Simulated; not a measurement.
A series of calculations on CH3NOTe

**1. Relaxation**

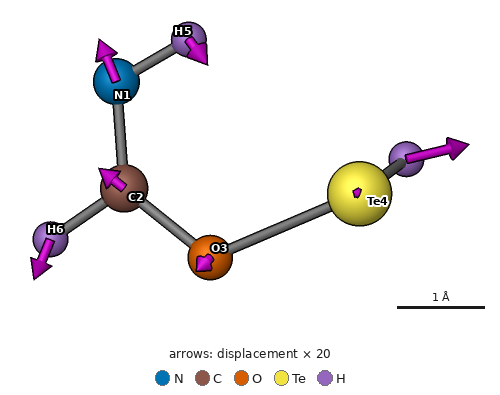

A relaxation of CH3NOTe. The starting structure is drawn; purple arrows show the displacements, 20 times their true length. The two geometries are superimposed by the best rigid fit.

Style: ball-and-stick. Shown at a tilt.

The run was meant to prepare an end point of a later path (hydrogen shift) calculation, from a guessed geometry; whether the relaxed structure still is that end point isn't judged here.

Level of theory: RKS PBE0-D4/def2-SVP.

Input file:
```yaml
crystal:
  periodic: [false, false, false]
  atoms:
    - { symbol: "N", position_ang: [0.89441, 1.08249, 0.37084] }
    - { symbol: C, position_ang: [0.2487, 0.20251, 0.967] }
    - { symbol: O, position_ang: [-0.39103, -0.87409, 0.5189] }
    - { symbol: Te, position_ang: [-0.35461, -1.37714, -1.43969] }
    - { symbol: H, position_ang: [0.9534, 0.94743, -0.64261] }
    - { symbol: H, position_ang: [0.14421, 0.2737, 2.04813] }
    - { symbol: H, position_ang: [-1.49508, -0.25489, -1.82257] }
basis:
  gaussian: { orbitals: def2-SVP }
hamiltonian:
  xc: pbe0
  dispersion: d4
relax:
  f_tol: 0.02
  max_steps: 50
output:
  orbitals: {}
```

Run as
```bash
dft run input.yaml --threads 2 --pin off --max-ram 3072MiB --backend cpu --events-out ev --progress --plain --runs-dir out
```

What did the optimiser do to the structure, and how much energy did it gain?

Over 5 geometry steps the energy falls by 3.35 kJ/mol. The largest force component goes from 1 to 0.019 eV/Å. H7 moves most after the best rigid fit: 0.039 Å. Largest moves by element: H 0.039 Å, N 0.028 Å, C 0.020 Å, O 0.014 Å, Te 0.005 Å. Among the contacts that change: Te4–H7 1.645 → 1.671 Å, C2–O3 1.330 → 1.350 Å, C2–H6 1.088 → 1.104 Å, N1–C2 1.244 → 1.257 Å. Bond angles that change, for instance: C2–N1–H5 114.3° → 111.8°, O3–C2–H6 110.0° → 107.8°. Cost: 11 s on 2 threads of Intel(R) Xeon(R) Platinum 8488C (Sapphire Rapids) (shared host), peak memory 0.19 GiB.

**2. Relaxation**

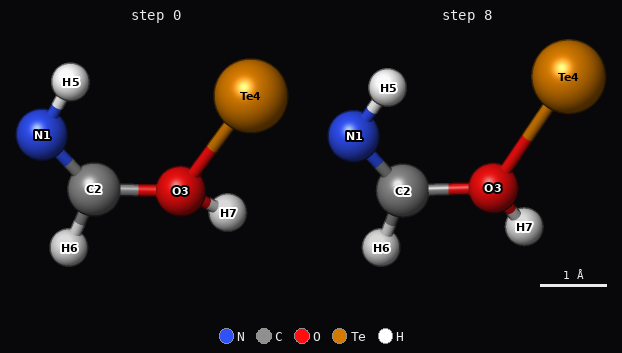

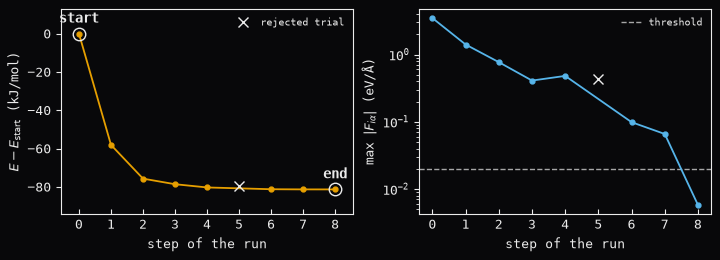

First and last geometry of a relaxation of CH3NOTe, with the history of the run. Style: ball-and-stick. Shown at a tilt.

The run was meant to prepare an end point of a later path (hydrogen shift) calculation, from a guessed geometry; whether the relaxed structure still is that end point isn't judged here.

The calculation used RKS PBE0-D4/def2-SVP. Set-up: no spin polarisation; force threshold 0.02 eV/Å; at most 50 steps.

> Read the history and describe the run.

It converged. The energy falls by 81.3 kJ/mol in 7 accepted moves (8 points after the start). The largest force component goes from 3.5 to 0.0058 eV/Å. The line search rejected the trial step at point 5 of the run, counted from 0. The largest moves after the best rigid fit, 0.32 Å, are those of Te4 and H7. By element the largest moves are Te 0.32 Å, H 0.31 Å, O 0.07 Å, C 0.07 Å, N 0.03 Å. Among the contacts that change: Te4–H7 2.349 → 2.826 Å, C2–Te4 2.941 → 3.250 Å, O3–Te4 2.022 → 2.248 Å, C2–O3 1.330 → 1.397 Å. Bond angles that change, for instance: C2–O3–H7 137.6° → 114.9°, Te4–O3–H7 96.4° → 117.3°, N1–C2–O3 131.4° → 123.8°. Cost: 16 s on 2 threads of Intel(R) Xeon(R) Platinum 8488C (Sapphire Rapids) (shared host), peak memory 0.19 GiB.

**3. Path**

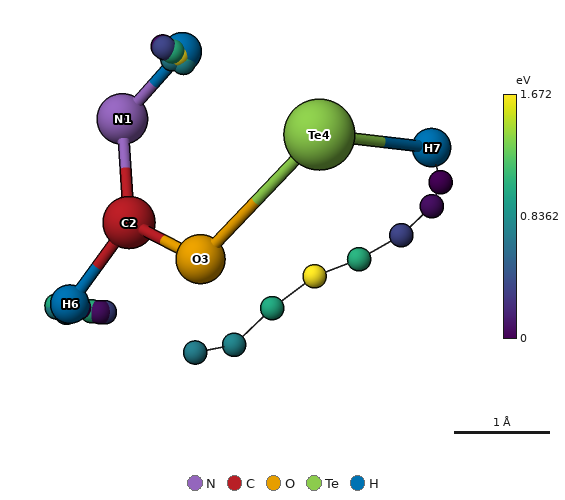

A nudged-elastic-band calculation for CH₃NOTe. Images are numbered from 0 (start) to 8 (end). The start is drawn whole; smaller spheres mark the moving atoms (H) in the later images, joined by lines and coloured by the energy of the image relative to the start. Style: ball-and-stick. Shown at a tilt.

Theory: RKS PBE0-D4/def2-SVP. Set-up: 7 movable images; climbing image; force threshold 0.03 eV/Å; iteration limit 60; starting path through a guess of the saddle point.

What moves, how far, and at what cost in energy?

A hydrogen atom shifts from one atom to another. Breaking: H–Te (1.67 → 2.83 Å). Forming: H–O (2.71 → 0.97 Å). The energy climbs by 1.67 eV to image 5 and then falls by 0.95 eV, so the end point sits at +0.72 eV. The band converged in 14 iterations. The largest component of the band force went from 15 to 0.021 eV/Å. The climbing image converged on the top of the path. Its vibrational analysis gives one imaginary mode (1450i cm⁻¹), as a transition state must have.

Cost: 2.6 min on 2 threads of Intel(R) Xeon(R) Platinum 8488C (Sapphire Rapids), on a shared host, peak memory 0.2 GiB.
